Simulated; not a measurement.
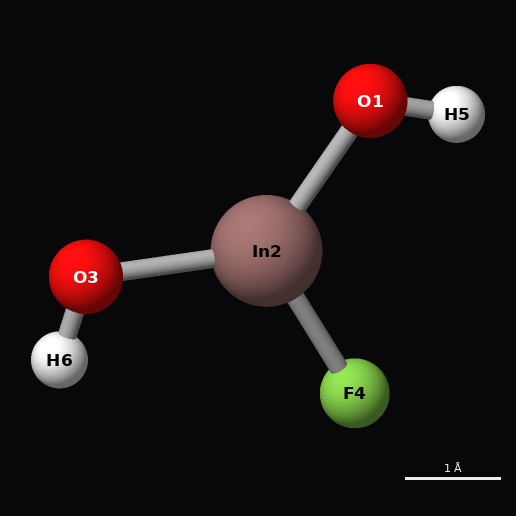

The view is orthographic, and the bar gives the scale. The geometry was computed by an optimisation with PBE0-D4/def2-TZVP. No frequency run is at hand to confirm it as a minimum.

Reconstruct the coordinates (Å) as seen: x to the right, y up, z towards the viewer, origin at the mean of the atomic positions.

```xyz
6
FH2InO2
O    1.10   1.56   0.36
In   0.01  -0.02  -0.01
O   -1.89  -0.29   0.35
F    0.94  -1.52  -0.85
H    2.01   1.42   0.07
H   -2.17  -1.16   0.07
```

The PBE0-D4/def2-TZVP relaxation behind this (6 atoms in its input) took 23 s (wall time) on 2 threads of AMD EPYC 7R13. The host was shared with other jobs. The program was a development build.
